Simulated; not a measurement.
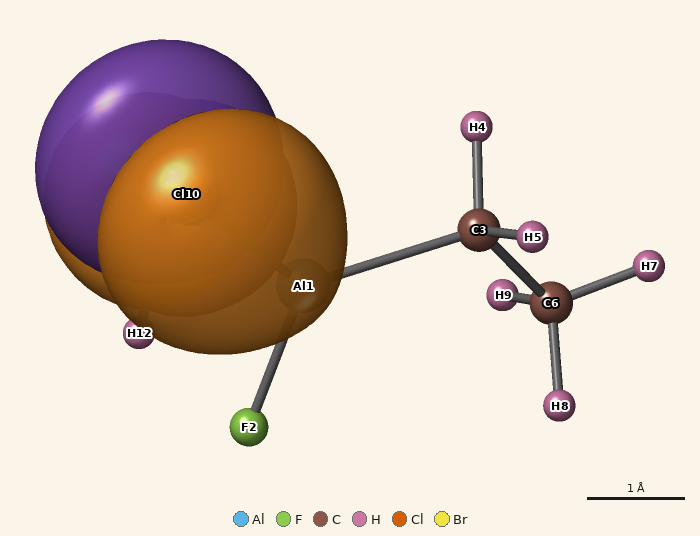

*C2H5AlClF···HBr. The HOMO−1 at ±0.08 Å⁻³ᐟ² (orange and purple are the two phases), seen from one side.*

Theory: RHF/def2-SVP.

```xyz
12

Al   -0.1398    0.1307   -0.2635
F    -0.4477    0.7833    1.2340
C     1.6491    0.1814   -1.0389
H     1.8228   -0.7740   -1.5481
H     1.6254    0.9247   -1.8458
C     2.8076    0.4902   -0.0806
H     3.7669    0.5060   -0.6030
H     2.6831    1.4618    0.4019
H     2.8842   -0.2558    0.7135
Cl   -1.8494   -0.3284   -1.4048
Br    0.1161   -2.4044    1.4852
H    -0.2359   -1.4937    2.5060
```

Describe this orbital and give its energy.

Answer. Its weight (Hirshfeld) is mainly on Cl10 (about 70 %) and Br11 (about 25 %); largely a lone pair of Cl10. Its energy is −12.29 eV.

Time and hardware: the run behind this (12 atoms in its input) took 35 s of wall time on 4 threads of Intel Xeon 6975P-C (Granite Rapids), with a peak memory of 0.4 GiB. The host was shared with other jobs. The program was a development build.
